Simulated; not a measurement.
# C₂H₇AlO₂ (SMILES C[O][Al]([CH3])[OH]): what the fields show

Input

```
crystal:
  periodic: [false, false, false]
  atoms:
    - {symbol: C, position_ang: [0.115634, -0.584584, -1.553829]}
    - {symbol: C, position_ang: [-0.553112, 3.016518, 1.085883]}
    - {symbol: Al, position_ang: [-0.980583, 1.251969, 0.420095]}
    - {symbol: O, position_ang: [-0.011606, 0.563092, -0.792434]}
    - {symbol: O, position_ang: [-2.318098, 0.415653, 1.065674]}
    - {symbol: H, position_ang: [0.050148, -0.353379, -2.632855]}
    - {symbol: H, position_ang: [-0.662170, -1.343116, -1.334990]}
    - {symbol: H, position_ang: [1.096392, -1.065850, -1.384754]}
    - {symbol: H, position_ang: [-1.339133, 3.400126, 1.753485]}
    - {symbol: H, position_ang: [0.393001, 2.999997, 1.651352]}
    - {symbol: H, position_ang: [-0.418457, 3.732182, 0.259372]}
    - {symbol: H, position_ang: [-2.622432, -0.459802, 0.825495]}
basis:
  gaussian:
    orbitals: def2-TZVPD
output: {forces: true, orbitals: {seedname: orbitals}}
hamiltonian:
  xc: {name: PBE0}
```

Command:

```sh
dft run input.yaml --threads 2 --pin off --max-ram 4350MiB --events-out events.jsonl --progress --plain --runs-dir runs
```

Geometry: PBE0-D3(BJ)/def2-SVP.

Theory: isolated molecule in a Gaussian basis; Kohn-Sham density functional theory, functional PBE0.

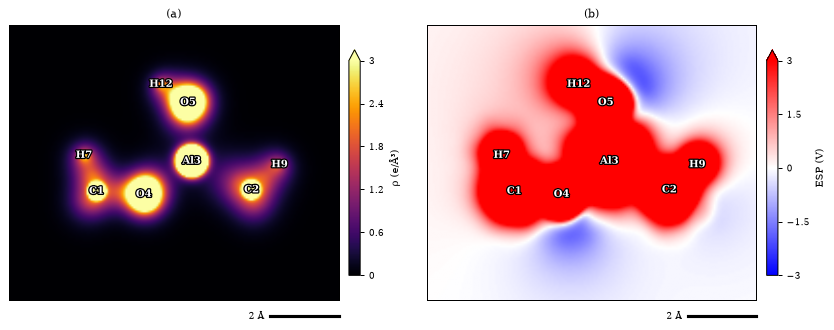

Figure 1. (a) total electron density; (b) electrostatic potential on the plane of atoms C2, Al3 and O5.

### Read the bonding off the picture.

The section cuts through C, Al, O and H sites. C–O (1.38 Å): ρ at the midpoint is about 2.2 e/Å³, with its minimum of 1.8 e/Å³ about 0.5 Å from C. Al–O (1.70 Å): ρ is about 0.87 e/Å³ halfway. C–Al (1.93 Å): the density is about 0.75 e/Å³ at the midpoint. O–H (0.96 Å): the density is about 3.7 e/Å³ at the midpoint. C–H (1.10 Å): ρ at the midpoint is about 1.9 e/Å³. In this plane, outside the dense part of the molecule, the potential is most negative (−2.0 V) near O5.

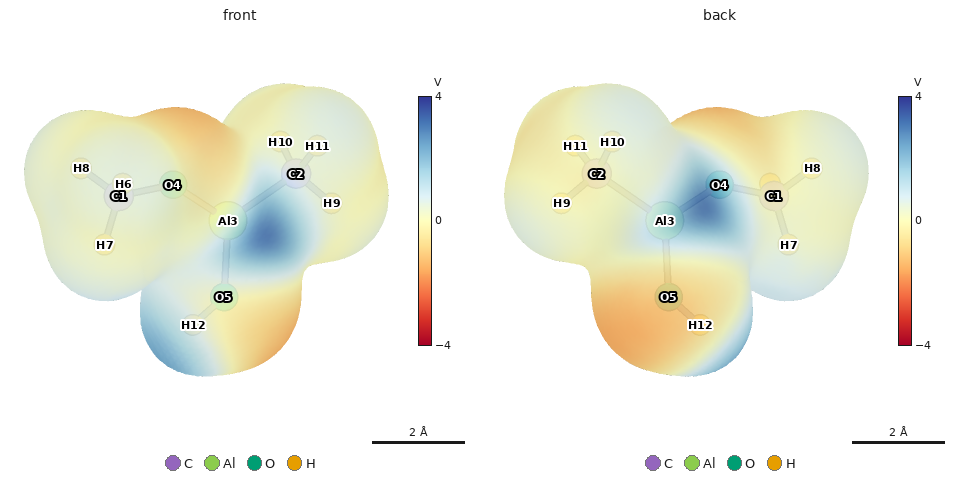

Figure 2. The molecular electrostatic potential painted on the density surface at 0.002 e/bohr³, seen from the front and from behind; red is negative and blue positive.

### Describe the electrostatic potential map.

The most negative region (about −1.5 V) lies over O5, the most positive (about +3.1 V) over Al3. O5 is a likely acceptor of a hydrogen bond.

### What dipole moment does the calculation give?

Its dipole moment is 1.12 D.

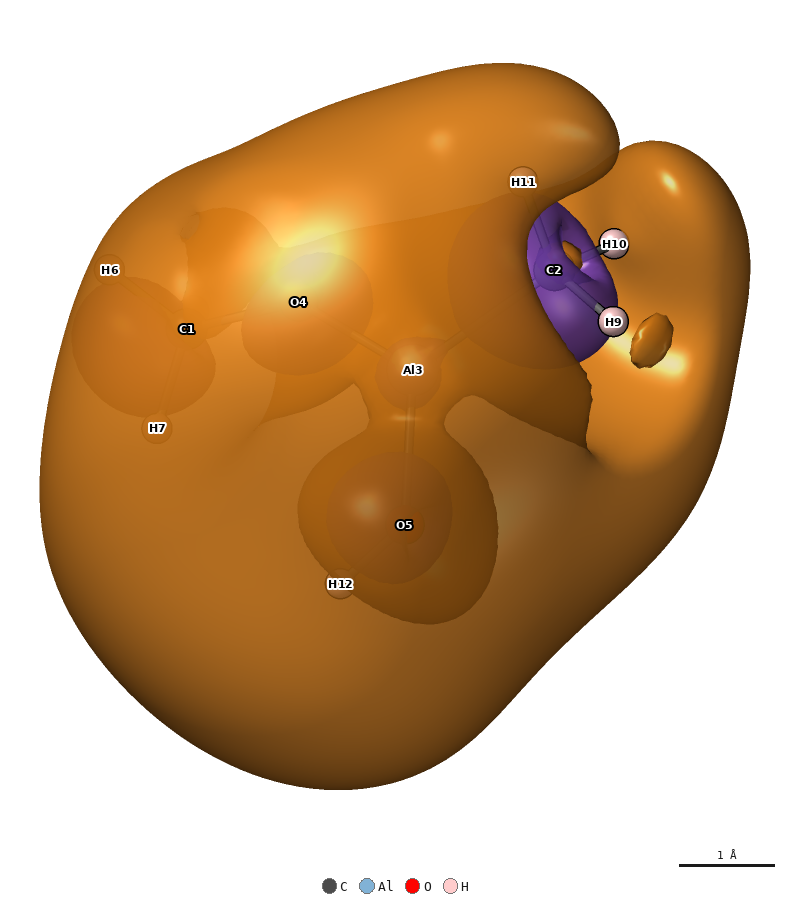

Figure 3. The LUMO at ±0.04 Å⁻³ᐟ² (orange and purple are the two phases), seen at a tilt.

### Where does this orbital lie, and at what energy?

Its weight (Hirshfeld) is mainly on Al3 (about 50 %), H12 (about 15 %), O5 (about 5 %) and C2 (about 5 %). Its energy is −0.54 eV.

Timing: the run behind this (12 atoms in its input) took 17 s of wall time on 2 threads of Intel Xeon at 2.5 GHz (Skylake/Cascade Lake). The host was shared with other jobs. The program was a development build.
